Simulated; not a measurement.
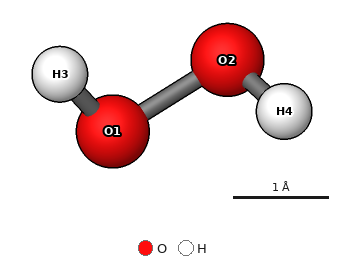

Figure 1. The structure as given in the input (ball-and-stick view, seen on its broad side; atoms are numbered from 1 in the order of the input). Bond lengths as drawn: H–O 0.96 Å and O–O 1.43 Å.

# What a change does: single-point calculation on H2O2

System: H2O2, SMILES OO.
Method of run 1: RKS PBE0-D4/def2-TZVPP.

The geometry comes from this level: PBE0-D4/def2-TZVP. Text and figures count atoms from 1; the logs count them from 0 in places.

**Input, run 1**
```yaml
crystal:
  periodic: [false, false, false]
  atoms:
    - {symbol: O, position_ang: [-0.486807, -0.581139, 0.030594]}
    - {symbol: O, position_ang: [0.048310, 0.728361, 0.206874]}
    - {symbol: H, position_ang: [0.186354, -1.117019, 0.467398]}
    - {symbol: H, position_ang: [0.252142, 0.969797, -0.704867]}
basis:
  gaussian: {orbitals: def2-TZVPP}
hamiltonian: {xc: pbe0, dispersion: d4}
output: {orbitals: {seedname: orbitals}}
```

Hardware: 2 CPU threads, shared host.

**Output (run 1)**
```
Functional definition: PBE0
  parameter a = 0.25
  parameter kappa = 0.804
  parameter beta = 0.06672455060314922
  exchange = (1 - a)*pbe_x(kappa = kappa, mu = beta*pi^2/3) + a*exact_x
  correlation = pbe_c(beta = beta)
420 factors; their error is unknown
mean field evaluation 1: about -4119.1643 eV, gradient 3.7e1 eV
mean field evaluation 2: about -4118.3233 eV, gradient 4.4e1 eV
mean field evaluation 4: about -4121.3738 eV, gradient 3.1e-1 eV
mean field evaluation 8: about -4121.3824 eV, gradient 2.8e-3 eV
mean field -4121.38242377 eV, -151.4580105002 hartree, gradient 1.1e-5 eV, S^2 0.000000; 0 other end points of the search recorded, 0 dependent functions left out
reference -4121.38243947 eV, -151.4580110772 hartree; 9, 9 occupied and 81, 81 virtual orbitals, 420 factors
Total energy: -4121.39715777 eV, -151.4585519648 hartree
```

For run 2 the input was changed thus:
```diff
-  gaussian: {orbitals: def2-TZVPP}
+  gaussian: {orbitals: "def2-QZVPP.json"}
```

Predict how the results change.

The total energy of run 2 is 5.5 kcal/mol lower, which measures the change of settings and not a stability. The HOMO goes from −8.13 to −8.21 eV. The LUMO goes from 0.72 to 0.46 eV. The basis functions go from 90 to 174.

**Output (run 2)**
```
Functional definition: PBE0
  parameter a = 0.25
  parameter kappa = 0.804
  parameter beta = 0.06672455060314922
  exchange = (1 - a)*pbe_x(kappa = kappa, mu = beta*pi^2/3) + a*exact_x
  correlation = pbe_c(beta = beta)
488 factors; their error is unknown
mean field evaluation 1: about -4119.2807 eV, gradient 3.8e1 eV
mean field evaluation 2: about -4118.1206 eV, gradient 4.7e1 eV
mean field evaluation 4: about -4121.6232 eV, gradient 3.7e-1 eV
mean field evaluation 8: about -4121.6214 eV, gradient 1.9e-3 eV
mean field -4121.62138565 eV, -151.4667921872 hartree, gradient 7.2e-6 eV, S^2 0.000000; 0 other end points of the search recorded, 0 dependent functions left out
reference -4121.62140448 eV, -151.4667928793 hartree; 9, 9 occupied and 165, 165 virtual orbitals, 488 factors
Total energy: -4121.63612278 eV, -151.4673337669 hartree
```

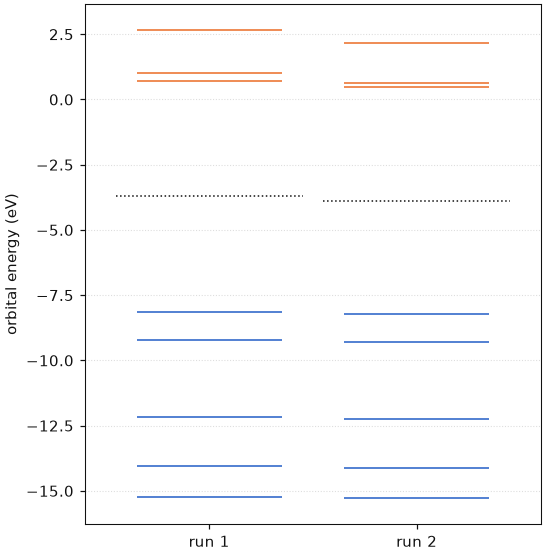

Figure 2. The five highest filled and three lowest empty orbital energies of the two runs; the dotted lines part filled from empty levels. The HOMO–LUMO gap is 8.85 eV in run 1 and 8.67 eV in run 2.

**The two runs side by side**

```tsv
quantity	run 1	run 2
outcome	converged	converged
total energy (hartree)	−151.458552	−151.467334
HOMO (eV)	−8.13	−8.21
LUMO (eV)	0.72	0.46
basis functions	90	174
```

Wall time of the runs with 4 atoms in the input: PBE0-D4/def2-TZVPP single point, 0.45 s; PBE0-D4/def2-QZVPP single point, 1 s. They ran on 2 threads (processor not recorded). This isn't a like-for-like benchmark. The program was a development build.
